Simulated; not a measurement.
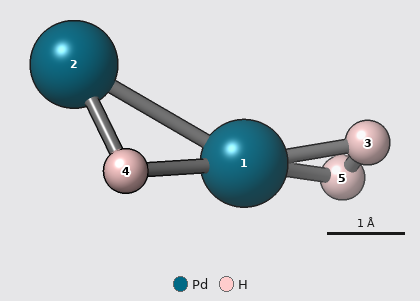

Fig. 1: The input geometry (ball-and-stick view, seen at a tilt; atoms are numbered from 1 in the order of the input). Sticks mark near contacts.

# Pd₂H₃: single-point calculation

Pd₂H₃, multiplicity 4, set up with UKS B2PLYP-d4/def2-TZVPD.

The geometry comes from this level: PBE0-D4/def2-TZVP.

Input file
```yaml
crystal:
  periodic: [false, false, false]
  atoms:
    - {symbol: Pd, position_ang: [0.269242, -0.005424, -0.179941]}
    - {symbol: Pd, position_ang: [-1.004898, -1.038649, 1.799478]}
    - {symbol: H, position_ang: [0.323582, 1.440387, -1.058820]}
    - {symbol: H, position_ang: [0.464220, -1.284119, 1.020694]}
    - {symbol: H, position_ang: [-0.052146, 0.887806, -1.581402]}
basis:
  gaussian: {orbitals: def2-TZVPD, point_charges: [{charge: 1.00, position_ang: [4.025, -0.654, 0.495]}]}
magnetization: {spin_polarized: true, initial_magnetization: 3}
hamiltonian: {xc: {name: B2PLYP}, dispersion: d4}
output: {forces: true}
```

Run on 4 threads of Intel Xeon, 15 GiB of memory available, shared host.

Launched with:
```bash
dft run in.yaml --threads 4 --pin off --events-out ev --progress --plain --max-ram 3916MiB
```

Log
```
Error: invalid value for `hamiltonian.dispersion`: no damping is tabulated for this functional; type it, or the functional that lends it
```

Outcome

```tsv
quantity	value
outcome	refused by the program
```

Diagnosis

A setting was made wrong on purpose: damping. The program refused the input: “invalid value for `hamiltonian.dispersion`: no damping is tabulated for this functional; type it, or the functional that lends it”

Timing: the run behind this (5 atoms in its input) lasted 0.05 s of wall time on 4 threads of Intel Xeon 6975P-C. The machine was shared, and the program was a development build.
